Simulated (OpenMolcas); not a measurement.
**ScF3 (SMILES [F][Sc]([F])[F]): CCSD(T)/3-21G**

What is the energy change on altering one bond length of ScF3 at CCSD(T)/3-21G? 

The calculation is run with OpenMolcas 26.06.

2 further runs of the same task are left out: 2 that didn't finish.

### Step 1. The system as given

ScF3: 4 atoms, total charge 0, spin state singlet. SMILES: `[F][Sc]([F])[F]`. Geometry: relaxed at PBE0-D4/def2-TZVP.

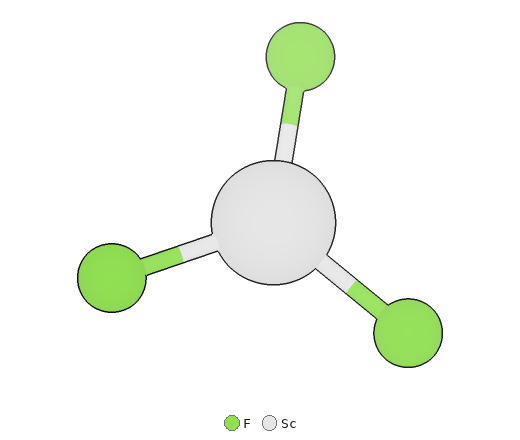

Viewed from a chosen angle; fluorine green, scandium white.

### Step 2. The energy at CCSD(T)/3-21G

job.inp

```
>>> EXPORT MOLCAS_PRINT=2

&GATEWAY
 BASLIB=$CurrDir
 COORD
 4
 angstrom
 F        0.863200       0.327000       1.588200
 Sc       0.014000      -0.014900      -0.005100
 F       -0.169100      -1.745500      -0.595100
 F       -0.652500       1.373000      -1.008300
 BASIS=3-21G
 GROUP=NoSym

&SEWARD

&SCF
 PRORBITALS=1 1

&RASSCF
 FILEORB=$Project.ScfOrb
 SPIN=1
 NACTEL=0 0 0
 INACTIVE=24
 RAS2=0
 OUTORBITALS=Canonical
 ORBLISTING=Nothing

&MOTRA
 JOBIPH
 FROZEN=8

&CCSDT
 CCT
 TRIPLES=2
 ITERATIONS=50
 EXTRAPOLATION=5 4
```

The basis set 3-21G is read from a file made from the Basis Set Exchange's data (not shown).

Started as:

```sh
$ export MOLCAS_MEM=1860
$ pymolcas job.inp > job.log
```

Output:

```text
--- Start Module: gateway ---
[...]
--- Stop Module: gateway /rc=_RC_ALL_IS_WELL_ ---
[...]
      Basis functions           54
[...]
       Convergence after  10 Iterations
[...]
::    Total SCF energy                              -1053.0200467210
[...]
      Total spin, S                                     0.0000000000
[...]
      Number of active orbitals                  0
[...]
      Spin quantum number                      0.0
[...]
      Active orbitals                            0
[...]
      Number of CSFs                             1
[...]
      Number of root(s) required                 1
[...]
      Convergence after  4 iterations
[...]
      Natural orbitals and occupation numbers for root  1
      ************************************************************************************************************************
      *                                                    Final results                                                     *
      ************************************************************************************************************************
[...]
::    RASSCF root number  1 Total energy:  -1053.02004672
[...]
      Total electronic charge=   48.000000
      Total            charge=   -0.000000
[...]
      Dipole Moment (debye):
      Origin of the operator (angstrom)=    0.0139   -0.0150   -0.0051
                   X=  1.3673E-03               Y=  2.1610E-03               Z= -2.5547E-04           Total=  2.5700E-03
      Quadrupole Moment (debye*angstrom):
[...]
--- Start Module: motra ---
[...]
      *** WARNING: Default frozen orbitals is overwritten by user input.
      *** Default values:   9
[...]
--- Stop Module: motra /rc=_RC_ALL_IS_WELL_ ---
--- Start Module: ccsdt ---
[...]
      Convergence after                    15  Iterations
      Total energy (diff) :   -1053.56513613      -0.00000007
[...]
 METHOD                       : CCSD+T(CCSD)+<T3(1)WT1> = CCSD(T)
[...]
       CCSD     =     -1053.5651361332673
[...]
--- Stop Module: ccsdt /rc=_RC_ALL_IS_WELL_ ---
[...]
```

It took 17 s on 1 thread of Intel Xeon Platinum 8375C at 2.90GHz (Ice Lake), shared host; peak memory 0.39 GiB.

### Step 3. The distorted shape

job.inp

```
* F3Sc CCSD(T)

&gateway
 baslib = $CurrDir
 coord
 4
 angstrom
 F        0.778277       0.292809       1.428863
 Sc       0.014000      -0.014900      -0.005100
 F       -0.169100      -1.745500      -0.595100
 F       -0.652500       1.373000      -1.008300
 basis = 3-21G
 group = NoSym

&seward

&scf
 prorbitals = 1 1

&rasscf
 fileorb = $Project.ScfOrb
 spin = 1
 nactel = 0 0 0
 inactive = 24
 ras2 = 0
 outorbitals = Canonical
 orblisting = Nothing

&motra
 jobiph
 frozen = 8

&ccsdt
 cct
 triples = 2
 iterations = 50
 extrapolation = 5 4
```

The basis set 3-21G is read from a file made from the Basis Set Exchange's data (not shown).

Started as:

```sh
$ export MOLCAS_MEM=1860
$ pymolcas job.inp > job.log
```

Output:

```text
--- Start Module: gateway ---
[...]
--- Stop Module: gateway /rc=_RC_ALL_IS_WELL_ ---
[...]
      Basis functions           54
[...]
       Convergence after  10 Iterations
[...]
::    Total SCF energy                              -1053.0028790195
[...]
      Total spin, S                                     0.0000000000
[...]
      Number of active orbitals                  0
[...]
      Spin quantum number                      0.0
[...]
      Active orbitals                            0
[...]
      Number of CSFs                             1
[...]
      Number of root(s) required                 1
[...]
      Convergence after  4 iterations
[...]
      Natural orbitals and occupation numbers for root  1
      ************************************************************************************************************************
      *                                                    Final results                                                     *
      ************************************************************************************************************************
[...]
::    RASSCF root number  1 Total energy:  -1053.00287902
[...]
      Total electronic charge=   48.000000
      Total            charge=   -0.000000
[...]
      Dipole Moment (debye):
      Origin of the operator (angstrom)=   -0.0019   -0.0214   -0.0348
                   X=  5.2891E-01               Y=  2.1461E-01               Z=  9.8950E-01           Total=  1.1423E+00
      Quadrupole Moment (debye*angstrom):
[...]
--- Start Module: motra ---
[...]
      *** WARNING: Default frozen orbitals is overwritten by user input.
      *** Default values:   9
[...]
--- Stop Module: motra /rc=_RC_ALL_IS_WELL_ ---
--- Start Module: ccsdt ---
[...]
      Convergence after                    14  Iterations
      Total energy (diff) :   -1053.54742230       0.00000008
[...]
 METHOD                       : CCSD+T(CCSD)+<T3(1)WT1> = CCSD(T)
[...]
       CCSD     =     -1053.5474222968332
[...]
--- Stop Module: ccsdt /rc=_RC_ALL_IS_WELL_ ---
[...]
```

Wall time 17 s (1 thread of Intel Xeon Platinum 8375C at 2.90GHz (Ice Lake), shared host); peak memory 0.39 GiB.

### Step 4. Summary of results

At CCSD(T)/3-21G, 8 core orbitals frozen:

```
                                                          quantity           value
                                         first shape: total energy  -1053.57807 Eh
                   first shape: dipole moment (mean-field density)          0.00 D
                  first shape: HOMO energy (Hartree–Fock orbitals)       -15.07 eV
                  first shape: LUMO energy (Hartree–Fock orbitals)         0.70 eV
                first shape: HOMO–LUMO gap (Hartree–Fock orbitals)        15.77 eV
          first shape: correlation energy (8 core orbitals frozen)      -558.0 mEh
                                       first shape: (T) correction      -12.93 mEh
                                     distorted shape: total energy  -1053.55987 Eh
               distorted shape: dipole moment (mean-field density)          1.14 D
              distorted shape: HOMO energy (Hartree–Fock orbitals)       -14.68 eV
              distorted shape: LUMO energy (Hartree–Fock orbitals)         0.86 eV
            distorted shape: HOMO–LUMO gap (Hartree–Fock orbitals)        15.54 eV
      distorted shape: correlation energy (8 core orbitals frozen)      -557.0 mEh
                                   distorted shape: (T) correction      -12.45 mEh
energy change with the F1–Sc2 bond shortened from 1.838 to 1.654 Å        0.495 eV
```

**Reading.** With the F1–Sc2 bond shortened from 1.838 to 1.654 Å the energy rises by 0.50 eV (11.4 kcal/mol). The first shape isn't relaxed at this level, so the change isn't measured from a minimum. The triples (first shape) make up 2.3 % of the correlation energy. The triples (distorted shape) make up 2.2 % of the correlation energy.
